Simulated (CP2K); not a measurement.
# H2O2 (hydrogen peroxide): DFTB2

What is the vertical ionisation energy of H2O2 (hydrogen peroxide) at DFTB2? 

Program for the calculation: CP2K 2026.2.

4 further runs of the same task are left out: 3 that didn't finish, 1 set aside as unsound or not needed.

### Step 1. Starting point

The species is H2O2 (4 atoms), meant as a singlet with charge 0. SMILES: `OO`. The shape is that of a PBE0-D4/def2-TZVP optimisation.

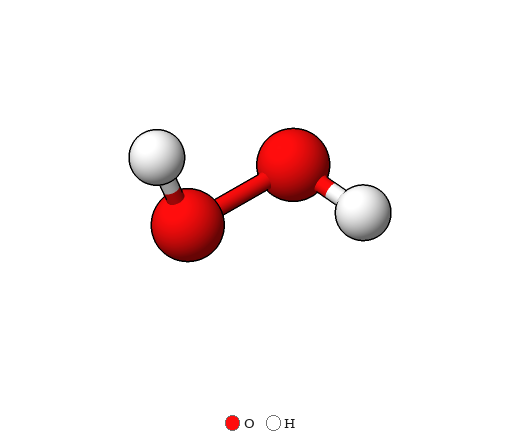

Viewed from a chosen angle; oxygen red, hydrogen white.

### Step 2. The energy at DFTB2

molecule.pdb

```
HETATM    1 O    MOL A   1      -0.487  -0.581   0.031  1.00  0.00           O
HETATM    2 O    MOL A   1       0.048   0.728   0.207  1.00  0.00           O
HETATM    3 H    MOL A   1       0.186  -1.117   0.467  1.00  0.00           H
HETATM    4 H    MOL A   1       0.252   0.970  -0.705  1.00  0.00           H
END
```

job.inp

```
&GLOBAL
  PROJECT job
  RUN_TYPE ENERGY
  PRINT_LEVEL MEDIUM
&END GLOBAL

&FORCE_EVAL
  METHOD QUICKSTEP
  &DFT
    &QS
      METHOD DFTB
      EPS_DEFAULT 1.0E-10
      &DFTB
        SELF_CONSISTENT T
        &PARAMETER
          PARAM_FILE_PATH DFTB/scc
          PARAM_FILE_NAME scc_parameter
          UFF_FORCE_FIELD uff_table
        &END PARAMETER
      &END DFTB
    &END QS
    &POISSON
      PERIODIC NONE
      POISSON_SOLVER ANALYTIC
    &END POISSON
    &SCF
      SCF_GUESS ATOMIC
      EPS_SCF 1.0E-07
      MAX_SCF 100
      ADDED_MOS 4
      &DIAGONALIZATION
        ALGORITHM STANDARD
      &END DIAGONALIZATION
      &MIXING
        METHOD BROYDEN_MIXING
        ALPHA 0.3
        NBUFFER 8
      &END MIXING
      &SMEAR ON
        METHOD FERMI_DIRAC
        ELECTRONIC_TEMPERATURE [K] 300
      &END SMEAR
    &END SCF
    ! extra output
    &PRINT
      &MOMENTS
        PERIODIC F
        REFERENCE COM
        MAX_MOMENT 1
      &END MOMENTS
      &MO ON
        ENERGIES T
        OCCUPATION_NUMBERS T
        NDIGITS 6
        &EACH
          QS_SCF 0
        &END EACH
        ADD_LAST NUMERIC
      &END MO
      &HIRSHFELD OFF
      &END HIRSHFELD
    &END PRINT
  &END DFT
  ! structure
  &SUBSYS
    ! vacuum box
    &CELL
      ABC 10.7 12.1 11.2
      PERIODIC NONE
    &END CELL
    &TOPOLOGY
      COORD_FILE_NAME molecule.pdb
      COORD_FILE_FORMAT PDB
      CONN_FILE_FORMAT OFF
      &CENTER_COORDINATES
      &END CENTER_COORDINATES
    &END TOPOLOGY
  &END SUBSYS
&END FORCE_EVAL
```

On the command line:

```
OMP_NUM_THREADS=1 cp2k.psmp -i job.inp -o job.out
```

The program printed (excerpt; [...] marks lines left out):

```text
CP2K| version string:                                       CP2K version 2026.2
[...]
 GLOBAL| Method name                                                        CP2K
[...]
 GLOBAL| Run type                                                         ENERGY
[...]
 *** WARNING in qs_environment.F:2210 :: More added MOs requested than     ***
 *** available. The full set of unoccupied MOs will be used. Use           ***
 *** 'ADDED_MOS -1' to always use all available MOs and to get rid of this ***
[...]
                             - Atoms:                                          4
[...]
                             - Spherical basis functions:                     10
[...]
 Number of electrons:                                                         14
[...]
     1 NoMix/Diag. 0.30E+00    0.0     0.66174148        -6.5028422061 -6.50E+00
[...]
    63 NoMix/Diag. 0.30E+00    0.0     0.00000009        -7.2873937764 -1.78E-15
  *** SCF run converged in    63 steps ***
[...]
  Fermi energy:                                                 0.10329506971137
[...]
 TB_DIPOLE| Moment [Debye]          1.24345534      -0.41731523      -0.67429452
 TB_DIPOLE| Derivative [a.u.]       0.00000000       0.00000000       0.00000000
[...]
 ENERGY| Total FORCE_EVAL ( QS ) energy [hartree]             -7.287393776386893
[...]
```

Wall time 0.24 s (1 thread of Arm Neoverse V2, shared host).

### Step 3. The doublet cation

molecule.pdb is that of step 2.

qs.inp

```
&GLOBAL
  PROJECT qs
  RUN_TYPE ENERGY
  PRINT_LEVEL MEDIUM
&END GLOBAL

&FORCE_EVAL
  METHOD QUICKSTEP
  &DFT
    CHARGE 1
    MULTIPLICITY 2
    LSD T
    &QS
      METHOD DFTB
      EPS_DEFAULT 1.0E-10
      &DFTB
        SELF_CONSISTENT T
        &PARAMETER
          PARAM_FILE_PATH DFTB/scc
          PARAM_FILE_NAME scc_parameter
          UFF_FORCE_FIELD uff_table
        &END PARAMETER
      &END DFTB
    &END QS
    # cluster boundary conditions
    &POISSON
      PERIODIC NONE
      POISSON_SOLVER ANALYTIC
    &END POISSON
    # SCF settings
    &SCF
      SCF_GUESS ATOMIC
      EPS_SCF 1.0E-07
      MAX_SCF 40
      &OT ON
        MINIMIZER CG
        PRECONDITIONER FULL_SINGLE_INVERSE
      &END OT
      &OUTER_SCF
        EPS_SCF 1.0E-07
        MAX_SCF 10
      &END OUTER_SCF
    &END SCF
    # extra output
    &PRINT
      &MOMENTS
        PERIODIC F
        REFERENCE COM
        MAX_MOMENT 1
      &END MOMENTS
      &MO_CUBES
        NLUMO 3
        NHOMO -1
        WRITE_CUBE F
      &END MO_CUBES
      &HIRSHFELD OFF
      &END HIRSHFELD
    &END PRINT
  &END DFT
  &SUBSYS
    &CELL
      ABC [angstrom] 10.7 12.1 11.2
      PERIODIC NONE
    &END CELL
    &TOPOLOGY
      COORD_FILE_NAME molecule.pdb
      COORD_FILE_FORMAT PDB
      CONN_FILE_FORMAT OFF
      &CENTER_COORDINATES
      &END CENTER_COORDINATES
    &END TOPOLOGY
  &END SUBSYS
&END FORCE_EVAL
```

On the command line:

```
OMP_NUM_THREADS=1 cp2k.psmp -i qs.inp > qs.out 2>&1
```

The program printed (excerpt; [...] marks lines left out):

```text
CP2K| version string:                                       CP2K version 2026.2
[...]
 GLOBAL| Method name                                                        CP2K
[...]
 GLOBAL| Run type                                                         ENERGY
[...]
                             - Atoms:                                          4
[...]
                             - Spherical basis functions:                     10
[...]
 Number of electrons:                                                          7
[...]
     1 OT CG       0.80E-01    0.0     0.18054433        -5.5180070623 -5.52E+00
[...]
     9 OT CG       0.27E+00    0.0     0.00000008        -6.8607014911 -1.87E-13
  *** SCF run converged in     9 steps ***
[...]
 TB_DIPOLE| Moment [Debye]          1.64913142      -0.55245451      -0.89528759
 TB_DIPOLE| Derivative [a.u.]       0.00000000       0.00000000       0.00000000
 *** WARNING in qs_scf_post_tb.F:608 :: Printing of MO cube files not ***
 *** implemented for TB methods.                                      ***
 ENERGY| Total FORCE_EVAL ( QS ) energy [hartree]             -6.860701491139165
[...]
```

Wall time 0.82 s (1 thread of Arm Neoverse V2, shared host).

### Step 4. Outcome

Level: DFTB2.

| quantity | value |
| --- | --- |
| singlet H2O2: total energy | -7.28739 Eh |
| singlet H2O2: dipole moment (from atomic charges alone) | 1.47 D |
| singlet H2O2: HOMO energy | -5.95 eV |
| singlet H2O2: LUMO energy | 3.72 eV |
| singlet H2O2: HOMO–LUMO gap | 9.67 eV |
| doublet cation: total energy | -6.86070 Eh |
| vertical ionisation energy (to the doublet cation) | 11.611 eV |

**Reading.** The vertical ionisation energy comes to 11.61 eV (1120 kJ/mol). The dipole (singlet H2O2) comes from point charges on the atoms alone, without atomic dipoles, so it is partial.
